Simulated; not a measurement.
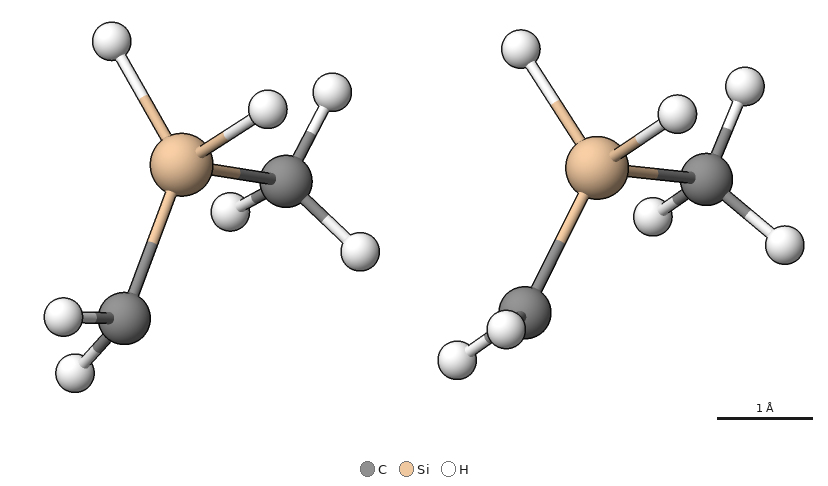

Two geometries of C2H7Si (charge −1), drawn at one scale. One is the start of a relaxation, the other its converged end. Style: ball-and-stick. Shown from a free direction.

All numbers below come from an electronic-structure code, RKS PBE0-D4/def2-TZVPD. Set-up: force threshold 0.005 eV/Å; at most 200 steps.

### Which one is relaxed?

The right one is the relaxed one. Over 7 accepted moves (9 points after the start) the energy falls by 0.077 eV. Largest force component: 0.57 eV/Å at the start, 0.0038 eV/Å at the end. The line search rejected the trial steps at points 3, 7 of the run, counted from 0. The atom that moves furthest after the best rigid fit is an H atom (0.37 Å). By element the largest moves are H 0.37 Å, C 0.17 Å, Si 0.06 Å. Among the contacts that change: C–Si 1.799 → 1.771 Å, C–H 1.100 → 1.092 Å, H–Si 1.507 → 1.515 Å, H–Si 1.541 → 1.546 Å. Among the angles between lasting bonds that change: C–Si–H 131.9° → 123.3°, Si–C–H 115.5° → 120.7°, H–C–H 108.0° → 113.1°. Among other motions, groups turn about C–Si by about 25°.

A run of the PBE0-D4/def2-TZVPD relaxation behind this (10 atoms in its input) took 62 s of wall time on 2 threads of Intel Xeon Platinum 8259CL. Command: `dft run in.yaml --threads 2 --pin off --events-out ev --progress --plain --max-ram 4352MiB`. The host was shared with other jobs. The program was a development build.
